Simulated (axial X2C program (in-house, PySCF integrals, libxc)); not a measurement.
## Run report: TiN, relativistic diatomic calculation

System: TiN. The reference is closed-shell TiN⁻; the roots are the vertical energies to take an electron from it, which leaves states of TiN. The distance is the PBE0 minimum at charge −1.
Method: EOM-IP-CCSD, two-component X2C with atomic mean-field Coulomb and Gaunt terms, Ti dyall-acv3z, N dyall-av3z (cores contracted) (axial X2C program (in-house, PySCF integrals, libxc)).

**Results in brief**

- outcome: converged
- HF energy of the reference TiN⁻: −906.98142 hartree
- MP2 energy of the reference TiN⁻: −907.73552 hartree
- CCSD energy of the reference TiN⁻ (with the MP2 share of the virtual spinors left out of the coupled-cluster step): −907.69248 hartree
- CCSD(T) energy of the reference TiN⁻: −907.73436 hartree
- T1 diagnostic (spinor form; for a closed shell √2 times the usual value): 0.051
- hardware: 1 thread of Intel Xeon @ 2.50GHz (Skylake/Cascade Lake), 128 GiB of memory available, shared host
- wall time: 28 s
- peak memory: 1.1 GiB

**The input**
```
{"zs": [22, 7], "q": 0, "bas": ["dyall-acv3z", "dyall-av3z"], "r0": 1.77, "eom": "ip", "rq": -1, "thr": -2.0, "nmax": 95, "grid": [1, 0.96, 1.045, 0.92, 1.09, 1.15]}
```

The line is the task of a batch: nuclear charges, charge, bases, a first guess of the distance and further settings. This report covers the levels named above. The log is that of the reference distance 1.569 Å.

The run was one of a batch that the task file lists, launched with:
```bash
python <driver script> task.json out
```

**The program's output**
```
two-component X2C + atomic mean field  HF
basis functions 182  fitting functions 986  grid points 5074
iter        total energy     max residual
   1       -906.954049251     1.19e-01
   2       -906.970764457     2.80e-02
   3       -906.961593093     4.43e-02
   4       -906.980504552     5.47e-03
   5       -906.980983901     1.93e-03
   6       -906.981198227     1.49e-03
   7       -906.981330623     7.97e-04
   8       -906.981400952     4.76e-04
   9       -906.981422712     1.54e-04
  10       -906.981423815     1.72e-05
  11       -906.981423884     4.77e-06
  12       -906.981423891     1.63e-06
  13       -906.981423892     1.33e-06
converged
one-electron -1350.47272938  Coulomb 439.65192168  exact exchange -47.90543383  xc functional 0.00000000  nuclear repulsion 51.93963702  atomic mean-field constant -0.19481938
correlated 18  virtual 298  natural virtual 84  E(MP2) -0.754091561  MP2 remainder -0.085204655
iter   CCSD correlation   residual
   1     -0.561098287   4.46e-01
   2     -0.618350300   3.30e-01
   3     -0.623870551   6.61e-02
   4     -0.625279013   2.83e-02
   5     -0.625763868   1.13e-02
   6     -0.625878529   4.52e-03
   7     -0.625795584   2.08e-03
   8     -0.625842753   7.89e-04
   9     -0.625861901   3.00e-04
  10     -0.625853478   1.43e-04
  11     -0.625855270   7.29e-05
  12     -0.625856342   2.42e-05
  13     -0.625855584   1.06e-05
  14     -0.625855857   4.80e-06
  15     -0.625855619   2.31e-06
  16     -0.625855668   1.36e-06
  17     -0.625855637   8.18e-07
  18     -0.625855619   4.03e-07
(T) -0.0418792566643933  T1 0.0512  D1 0.0967  max T2 0.161
EOM-IP-CCSD roots
2*Omega      energy/Eh   energy/eV  one-particle weight
    1       0.05714722      1.5551      0.964
    1       0.17078709      4.6474      0.842
    1       0.17155013      4.6681      0.017
    1       0.18078108      4.9193      0.808
    3       0.17224501      4.6870      0.014
    3       0.18029608      4.9061      0.795
    3       0.19090436      5.1948      0.000
    5       0.19104833      5.1987      0.000
```

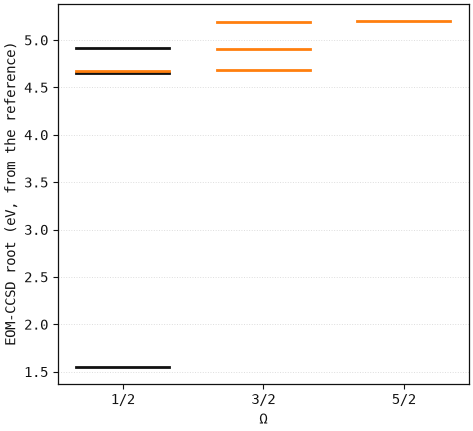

Figure 1. EOM-CCSD roots by Ω at 1.57 Å; roots whose one-particle weight is under 0.8 have the second colour. The lowest has Ω = 1/2 and lies at 1.555 eV, with one-particle weight 0.96. 5 of the 8 roots are less well described at this level.
